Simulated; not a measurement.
## Geometry relaxation, with input and output: Zr

Zr (P6₃/mmc, 2 atoms in the cell), computed with DFT, PBEsol, PAW with the program's default frozen-core files, scalar-relativistic, no spin polarisation.

The structure was built on a prototype by a generator; it need not be a known phase. It belongs to a series of runs on one base structure; here: bulk cell relaxed.

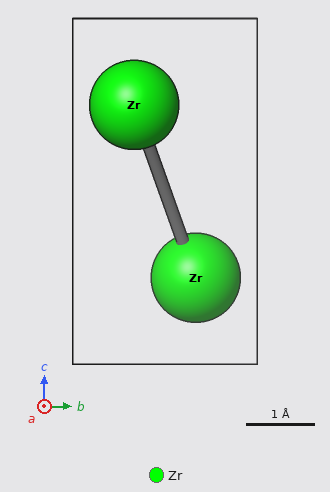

*The starting structure (ball-and-stick view of the cell of the calculation, along the a axis).*

Near neighbours in the crystal (not all of them lie inside the picture): Zr has 12 Zr at 3.16 to 3.18 Å.

The input:
```yaml
crystal:
  lattice:
    - [3.1757268793, 0.0, 0.0]
    - [-1.5878634396, 2.7502601529, 0.0]
    - [0.0, 0.0, 5.1446775444]
  atoms:
    - { symbol: Zr, position: [0.3333333333, 0.6666666667, 0.25] }
    - { symbol: Zr, position: [0.6666666667, 0.3333333333, 0.75] }
kpoints:
  mp_grid: { grid: [16, 16, 9] }
scf:
  occupations: { method: fermi_dirac, width: 0.05 }
hamiltonian:
  xc: pbesol
  pseudopotentials: { kind: paw }
output:
  forces: true
  stress: true
relax:
  f_tol: 0.005
  max_steps: 40
  cell: {}
```

Hardware: 1 thread of Arm Neoverse V1, 24 GiB of memory available, shared host.

Launch command:
```bash
dft run input.yaml --threads 1 --pin off --max-ram 3584MiB --backend cpu --events-out ev --progress --plain --runs-dir out
```

Output:
```
Engine: dft, aarch64-unknown-linux-gnu
Pseudopotentials: kind: paw
Pseudopotential: Zr, paw, valence charge 12, recommended cutoff 420 eV (normal), Zr.paw
Functional definition: PBEsol
  exchange = pbesol_x
  correlation = pbesol_c
Crystal: 2 atoms, lattice volume = 44.934 Å³
Basis set: ecut = 420 eV, 881 PW (Γ), exchange–correlation on 48×48×72 points (8 copies of the dense FFT grid, shifted against one another)
Bands: 16, of which v1, the nominal top of the filled ones, is band 12 counted from 1 (11 counted from 0)
Symmetry: 24 space group operations
Space group: P63/mmc (ITA 194), of the structure as read, at distance tolerance 3.6e-5 Å
k-points: 150 of 2304
Non-local potential: Zr, projectors of the file, l = 0: 3, l = 1: 2, l = 2: 2, l = 3: 2
PAW form: soft (Blöchl's): semilocal exchange-correlation on the pseudo side does not see the compensation charge
PAW frozen core: Zr, regenerated for the run's functional, and the local potential with it (the file was generated under x = pbe(κ = 0.804, μ = 0.2195149727645171), c = pbe(β = 0.06672455060314922))
PAW one-centre angular grid: Zr, 590 points (default); XC on 64 Gauss nodes
Initial density: superposition of atomic densities (neutral atoms: chi_scale 0, normalization atom), corrected by the library's trained network
Initial wavefunctions: pseudopotential atomic-orbital guess
Functional: x = pbesol(κ = 0.804, μ = 0.12345679012345678), c = pbesol(β = 0.046)
SCF iter   1: F=—  HF=-8257.280209 eV  |F-HF|=—  |Δ(HF+E_count)|=         —  Δρ=3.41e-3  dr2=2.09e-3  ethr=1.77e-3  ⟨swp⟩=4.8  Hψ=10245  notcnv=0
preconditioner: auto → Kerker (q_TF=auto, 2.458 Å⁻¹)  [metal: Δε(μ)=0.006 eV  Ē_g=3.242 eV  σ=0.050 eV  W_gap=0.03  n_scr=10 (ndim 8)  ℏωp=15.7 eV  f_vac=0.000  D(μ)=1.93/eV (n_scr^D=22)]
SCF iter   2: F=—  HF=-8257.279107 eV  |F-HF|=—  |Δ(HF+E_count)|=   1.10e-3  Δρ=1.97e-3  dr2=6.61e-4  ethr=8.69e-6  ⟨swp⟩=2.7  Hψ=5178  notcnv=0
SCF iter   3: F=—  HF=-8257.279207 eV  |F-HF|=—  |Δ(HF+E_count)|=   1.00e-4  Δρ=2.06e-4  dr2=1.66e-5  ethr=2.75e-6  ⟨swp⟩=2.1  Hψ=2849  notcnv=0
SCF iter   4: F=—  HF=-8257.279200 eV  |F-HF|=—  |Δ(HF+E_count)|=   6.76e-6  Δρ=7.92e-5  dr2=1.93e-6  ethr=6.94e-8  ⟨swp⟩=2.8  Hψ=3961  notcnv=0
iter 5 did not close the SCF: its close was put off for the readings that it lacked (scf_convergence_deferred on its scf_iter line)
SCF iter   5: F=-8257.279200 eV  HF=-8257.279200 eV  |F-HF|=1.12e-8  |Δ(HF+E_count)|=   3.39e-7  Δρ=1.12e-5  dr2=4.42e-8  ethr=8.04e-9  ⟨swp⟩=2.8  Hψ=4161  notcnv=0
SCF iter   6: F=-8257.279200 eV  HF=-8257.279200 eV  |F-HF|=1.41e-9  |Δ(HF+E_count)|=   6.04e-9  Δρ=3.09e-6  dr2=2.70e-9  ethr=1.84e-10  ⟨swp⟩=2.0  Hψ=7236  notcnv=0
SCF 1 converged in 6 iterations: F = -8257.279200 eV  dr2 = 2.70e-9
  greatest PAW one-centre occupation: 0.997 electrons in one spin orbital (limit 2), on the Zr atom at site 1 (counted from 0), in its partial waves of l = 0
relax step   1: F+E_penalty+E_count = -8257.27919963 eV  Δ(F+E_penalty+E_count) = +0.000e0 eV  max|allowed force component| = 4.395e-17 eV/Å  Δτ_max = 0.0000 Å  P = -0.049 GPa  Ω = 44.934 Å³  (6 SCF iters, dr2 threshold 1.00e-7 eV, accepted)
Crystal: 2 atoms, lattice volume = 44.886 Å³
Basis set: ecut = 420 eV, 857 PW (Γ), exchange–correlation on 48×48×72 points (8 copies of the dense FFT grid, shifted against one another)
Initial density: handed on by an earlier stage of this run
Initial wavefunctions: those handed on with the density
iter 1 solved again at ethr=1.16e-7 eV; its pass at ethr=3.10e-3 eV (dr2=2.78e-5 eV) is discarded
SCF iter   1: F=—  HF=-8257.279855 eV  |F-HF|=—  |Δ(HF+E_count)|=         —  Δρ=3.64e-4  dr2=4.44e-5  ethr=1.16e-7  ⟨swp⟩=3.0  Hψ=16654  notcnv=0
preconditioner: auto → Kerker (q_TF=auto, 2.458 Å⁻¹)  [metal: Δε(μ)=0.004 eV  Ē_g=3.240 eV  σ=0.050 eV  W_gap=0.02  n_scr=10 (ndim 8)  ℏωp=15.7 eV  f_vac=0.000  D(μ)=1.91/eV (n_scr^D=22)]
SCF iter   2: F=—  HF=-8257.279843 eV  |F-HF|=—  |Δ(HF+E_count)|=   1.20e-5  Δρ=2.17e-4  dr2=1.77e-5  ethr=1.16e-7  ⟨swp⟩=1.0  Hψ=2400  notcnv=0
SCF iter   3: F=-8257.279838 eV  HF=-8257.279838 eV  |F-HF|=9.84e-10  |Δ(HF+E_count)|=   4.96e-6  Δρ=2.25e-5  dr2=1.21e-7  ethr=8.33e-10  ⟨swp⟩=3.4  Hψ=9561  notcnv=0
SCF 2 converged in 3 iterations: F = -8257.279838 eV  dr2 = 1.21e-7
relax step   2: F+E_penalty+E_count = -8257.27983804 eV  Δ(F+E_penalty+E_count) = -6.384e-4 eV  max|allowed force component| = 7.864e-17 eV/Å  Δτ_max = 0.0000 Å  P = +0.114 GPa  Ω = 44.886 Å³  energy of the carried Pulay correction = +6.180e-6 eV  (3 SCF iters, dr2 threshold 2.00e-7 eV, accepted)
Crystal: 2 atoms, lattice volume = 44.990 Å³
iter 1 solved again at ethr=2.97e-9 eV; its pass at ethr=3.10e-3 eV (dr2=7.12e-7 eV) is discarded
SCF iter   1: F=—  HF=-8257.279834 eV  |F-HF|=—  |Δ(HF+E_count)|=         —  Δρ=4.88e-5  dr2=8.22e-7  ethr=2.97e-9  ⟨swp⟩=3.4  Hψ=16535  notcnv=0
preconditioner: auto → Kerker (q_TF=auto, 2.457 Å⁻¹)  [metal: Δε(μ)=0.006 eV  Ē_g=3.233 eV  σ=0.050 eV  W_gap=0.03  n_scr=10 (ndim 8)  ℏωp=15.7 eV  f_vac=0.000  D(μ)=1.90/eV (n_scr^D=22)]
SCF iter   2: F=—  HF=-8257.279828 eV  |F-HF|=—  |Δ(HF+E_count)|=   5.25e-6  Δρ=2.77e-5  dr2=2.90e-7  ethr=2.97e-9  ⟨swp⟩=1.0  Hψ=2408  notcnv=0
SCF iter   3: F=-8257.279828 eV  HF=-8257.279828 eV  |F-HF|=2.43e-9  |Δ(HF+E_count)|=   1.26e-8  Δρ=4.16e-6  dr2=8.19e-9  ethr=1.52e-10  ⟨swp⟩=2.8  Hψ=9387  notcnv=0
SCF 3 converged in 3 iterations: F = -8257.279828 eV  dr2 = 8.19e-9
relax step   3: F+E_penalty+E_count = -8257.27982845 eV  Δ(F+E_penalty+E_count) = +9.590e-6 eV  max|allowed force component| = 5.551e-17 eV/Å  Δτ_max = 0.0000 Å  P = -0.112 GPa  Ω = 44.990 Å³  energy of the carried Pulay correction = -3.697e-6 eV  (3 SCF iters, dr2 threshold 3.64e-8 eV, accepted)
Crystal: 2 atoms, lattice volume = 44.939 Å³
iter 1 solved again at ethr=5.22e-10 eV; its pass at ethr=3.10e-3 eV (dr2=1.25e-7 eV) is discarded
SCF iter   1: F=—  HF=-8257.279858 eV  |F-HF|=—  |Δ(HF+E_count)|=         —  Δρ=2.48e-5  dr2=1.36e-7  ethr=5.22e-10  ⟨swp⟩=3.2  Hψ=16451  notcnv=0
preconditioner: auto → Kerker (q_TF=auto, 2.457 Å⁻¹)  [metal: Δε(μ)=0.006 eV  Ē_g=3.236 eV  σ=0.050 eV  W_gap=0.03  n_scr=10 (ndim 8)  ℏωp=15.7 eV  f_vac=0.000  D(μ)=1.91/eV (n_scr^D=22)]
SCF iter   2: F=—  HF=-8257.279852 eV  |F-HF|=—  |Δ(HF+E_count)|=   5.25e-6  Δρ=1.30e-5  dr2=3.64e-8  ethr=5.22e-10  ⟨swp⟩=2.0  Hψ=4043  notcnv=0
SCF iter   3: F=-8257.279852 eV  HF=-8257.279852 eV  |F-HF|=1.47e-10  |Δ(HF+E_count)|=   1.07e-8  Δρ=1.36e-6  dr2=6.43e-10  ethr=1.49e-10  ⟨swp⟩=4.0  Hψ=8290  notcnv=0
SCF 4 converged in 3 iterations: F = -8257.279852 eV  dr2 = 6.43e-10
relax step   4: F+E_penalty+E_count = -8257.27985231 eV  Δ(F+E_penalty+E_count) = -2.386e-5 eV  max|allowed force component| = 5.782e-17 eV/Å  Δτ_max = 0.0000 Å  P = -0.000 GPa  Ω = 44.939 Å³  energy of the carried Pulay correction = +1.196e-6 eV  (3 SCF iters, dr2 threshold 3.58e-8 eV, accepted)
Initial wavefunctions: pseudopotential atomic-orbital guess (no wavefunctions were taken with the density)
iter 1 solved again at ethr=6.60e-8 eV; its pass at ethr=3.10e-3 eV (dr2=1.58e-5 eV) is discarded
SCF iter   1: F=—  HF=-8257.279857 eV  |F-HF|=—  |Δ(HF+E_count)|=         —  Δρ=6.28e-6  dr2=2.68e-9  ethr=6.60e-8  ⟨swp⟩=3.7  Hψ=17832  notcnv=0
eigensolver tolerance schedule: the retry pair's looser diagonalisation over-reported the residual by 5918.71 of it (diagonalisation noise at 0.14 of the residual, at the tolerance the schedule requests for it); recorded, not acted on — ethr = c·dr2/N_el stays at c = 1.0e-1
SCF iter   2: F=—  HF=-8257.279851 eV  |F-HF|=—  |Δ(HF+E_count)|=   5.72e-6  Δρ=3.34e-6  dr2=7.97e-10  ethr=1.12e-11  ⟨swp⟩=2.7  Hψ=4462  notcnv=0
SCF iter   3: F=-8257.279851 eV  HF=-8257.279851 eV  |F-HF|=5.46e-12  |Δ(HF+E_count)|=  9.11e-10  Δρ=2.25e-7  dr2=1.49e-11  ethr=1.00e-12  ⟨swp⟩=4.0  Hψ=11721  notcnv=0
SCF 5 converged in 3 iterations: F = -8257.279851 eV  dr2 = 1.49e-11
relax step   5: F+E_penalty+E_count = -8257.27985106 eV  Δ(F+E_penalty+E_count) = +1.246e-6 eV  max|allowed force component| = 6.014e-17 eV/Å  Δτ_max = 0.0000 Å  P = -0.000 GPa  Ω = 44.939 Å³  stress off target by 7.90e-4 GPa  SCF on the basis re-selected at this cell (its energy is not comparable with the rows above)  (3 SCF iters)
```

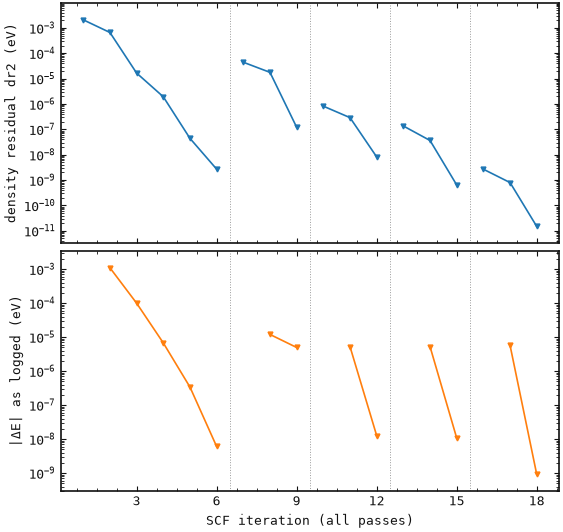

*Convergence of the self-consistent field: density residual dr2 and size of the energy change against the SCF iteration. The dotted lines part the SCF passes of the relaxation: geometry steps, rejected trials and re-solves on a re-selected basis.*

The 5 passes take 3 to 6 iterations each, 18 in all.

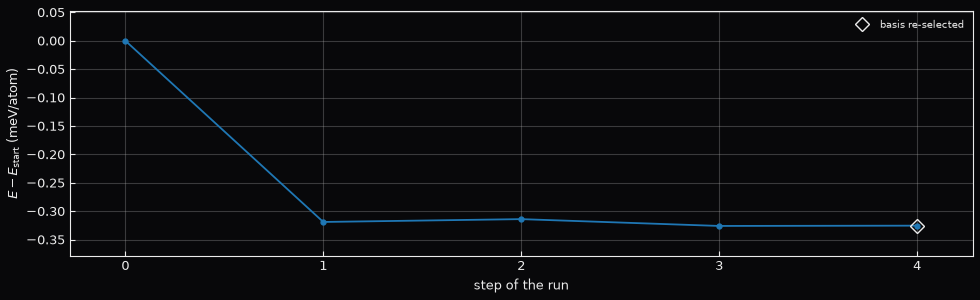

*Progress of the relaxation, step by step (the first geometry is step 0 here and step 1 in the log).*

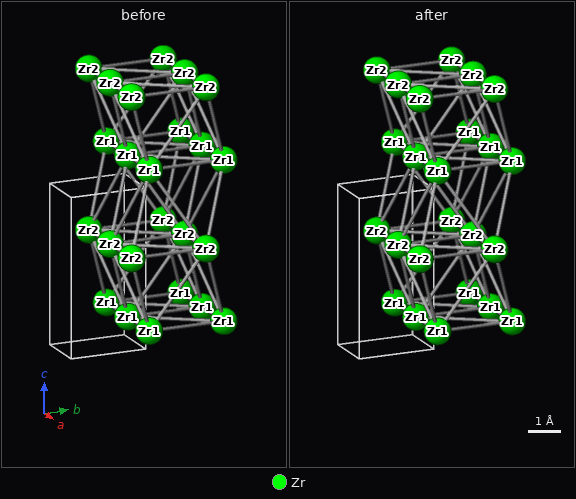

*Before (left) and after (right) the relaxation, at one scale (ball-and-stick view of the cell of the calculation, repeated 3 × 2 × 2, seen slightly off an axis).*

After 3 geometry steps the energy has fallen by 0.3 meV per atom. All forces vanish by symmetry, so only the cell relaxes. Pressure: −0.05 GPa at the start and 0.00 GPa at the end. The atoms keep their places relative to the cell (all moves are under 0.005 Å). The drawn cell changes at constant volume: a = b 3.176 → 3.185 Å (+0.3 %), c 5.145 → 5.115 Å (−0.6 %). Among the contacts that change: Zr1–Zr1 3.176 → 3.185 Å, Zr1–Zr2 3.159 → 3.150 Å. The space group stays P6_3/mmc (No. 194). A last SCF at the same geometry on a re-selected plane-wave basis shifts the energy by +0.0 meV per atom. (Atoms are counted from 1 in the order of the input.)

```
basis re-selected at this cell: Δ(F+E_penalty+E_count) = +1.246e-6 eV, ΔP = -0.000 GPa vs the last step (what re-selecting the basis moved, of the pressure what is left beyond the Pulay correction that the steps carried, after the strain that the cell walked since its last selection, with what the two solves' SCF thresholds leave and, on support functions, any second-order correction that the steps lacked; it is no measure of the basis error at this ecutwfc). This SCF's stress stands 7.90e-4 GPa from its target on what of the cell is left free (relax.cell.stress_tol is 5.00e-2 GPa) and its largest allowed force component is 6.01e-17 eV/Å (relax.f_tol is 5.00e-3 eV/Å): within both
SCF converged after 3 iterations
Free energy (F): -8257.279851 eV
Harris-Foulkes:  -8257.279851 eV  (|F-HF|=5.46e-12)
Internal energy: -8257.263567 eV  (E = F + TS)
E sigma→0 (E₀):  -8257.271709 eV
Entropy (-TS):   -0.016284 eV (-8.142 meV/atom)
Fermi energy:    14.453488 eV
--- Per-component energies (eV) ---
  E_band       = -180.726224
  E_kinetic    = 666.828142
  E_local      = -1223.059224  (includes V_loc(G=0)·N_el)
  E_nonlocal   = 164.738949
  E_hartree    = 377.657683
  E_xc         = -320.948188
  E_vxc        = -380.734437  (∫ρ·V_xc dr)
  E_paw        = -5800.612615  (= ΣΔE_a)
  E_vpaw       = -163.815040  (= ΣTr[D̂ρ^β])
  E_aug_tail   = 0.000048  (compensation charges beyond the density's cutoff)
  E_ewald      = -2122.199803
  E_core_change = 0.331441  (= ΣΔE_core)
  E_smearing   = -0.016284  (= −TS)
  E_closure    = 0.000000  (closes the sum)
  Σ components = -8257.279851   (vs F -8257.279851, Δ=0.00e0)
--- Forces (eV/Å), atoms counted from 1 ---
  atom   1  Zr     0.00000000     0.00000000     0.00000000
  atom   2  Zr    -0.00000000    -0.00000000    -0.00000000
  max |Σ_I F_I| component: 9.25e-18 eV/Å
--- Stress (GPa, compression-positive) ---
        0.000035       0.000000       0.000000
        0.000000       0.000035      -0.000000
        0.000000      -0.000000      -0.000790
  P = ⅓ Tr σ = -0.0002 GPa (-0.002 kbar)
--- Relaxed structure (4 steps of the walk, 4 accepted, 1 SCFs on fresh bases) ---
  F+E_penalty+E_count = -8257.27985106 eV   max|allowed force component| = 6.014e-17 eV/Å   (the final SCF, on the basis selected at the relaxed cell)
  cell:  # Å, volume = 44.9387 Å³
    - [3.1851568113857467, -2.8953308010629708e-11, -1.2616145712740872e-33]
    - [-1.592578405667799, 2.758426713711573, 8.451215137064259e-35]
    - [-2.0902659601371975e-33, -1.0219078027337408e-33, 5.114799587972819]
  atoms:
    - { symbol: Zr, position: [0.3333333333333333, 0.6666666666666665, 0.25] }
    - { symbol: Zr, position: [0.6666666666666665, 0.3333333333333332, 0.7499999999999999] }
```

Trajectory as extended XYZ (Å, eV, eV/Å), 5 frames, from step=1 to step=5:
```
2
Lattice="3.1757 0.0000 0.0000 -1.5879 2.7503 0.0000 0.0000 0.0000 5.1447" Properties=species:S:1:pos:R:3:forces:R:3 step=1 energy=-8257.27920 pressure_GPa=-0.05
Zr    0.0000    1.8335    1.2862    0.0000   0.0000   0.0000
Zr    1.5879    0.9168    3.8585    0.0000   0.0000   0.0000
2
Lattice="3.1836 0.0000 0.0000 -1.5918 2.7571 0.0000 0.0000 0.0000 5.1139" Properties=species:S:1:pos:R:3:forces:R:3 step=2 energy=-8257.27984 pressure_GPa=0.11
Zr    0.0000    1.8380    1.2785    0.0000   0.0000   0.0000
Zr    1.5918    0.9190    3.8354    0.0000   0.0000   0.0000
2
Lattice="3.1868 0.0000 0.0000 -1.5934 2.7598 0.0000 0.0000 0.0000 5.1155" Properties=species:S:1:pos:R:3:forces:R:3 step=3 energy=-8257.27983 pressure_GPa=-0.11
Zr    0.0000    1.8399    1.2789    0.0000   0.0000   0.0000
Zr    1.5934    0.9199    3.8366    0.0000   0.0000   0.0000
2
Lattice="3.1852 0.0000 0.0000 -1.5926 2.7584 0.0000 0.0000 0.0000 5.1148" Properties=species:S:1:pos:R:3:forces:R:3 step=4 energy=-8257.27985 pressure_GPa=-0.00
Zr    0.0000    1.8390    1.2787    0.0000   0.0000   0.0000
Zr    1.5926    0.9195    3.8361    0.0000   0.0000   0.0000
2
Lattice="3.1852 0.0000 0.0000 -1.5926 2.7584 0.0000 0.0000 0.0000 5.1148" Properties=species:S:1:pos:R:3:forces:R:3 step=5 energy=-8257.27985 pressure_GPa=-0.00
Zr    0.0000    1.8390    1.2787    0.0000   0.0000   0.0000
Zr    1.5926    0.9195    3.8361    0.0000   0.0000   0.0000
```

Key numbers:

| quantity | value |
| --- | --- |
| outcome | converged |
| space group (tolerance 0.01 Å) | P6₃/mmc (194) |
| electrons treated | 24 |
| free energy | −8257.2799 eV |
| Fermi energy | 14.453 eV |
| pressure | 0.00 GPa |
| final volume | 44.94 Å³ |
| largest force (length of the vector) at the end | under 0.001 eV/Å |
| final cell | a = 3.185 Å, b = 3.185 Å, c = 5.115 Å, α = 90.00°, β = 90.00°, γ = 120.00° |
| wall time | 21 s |
| peak memory | 0.38 GiB |
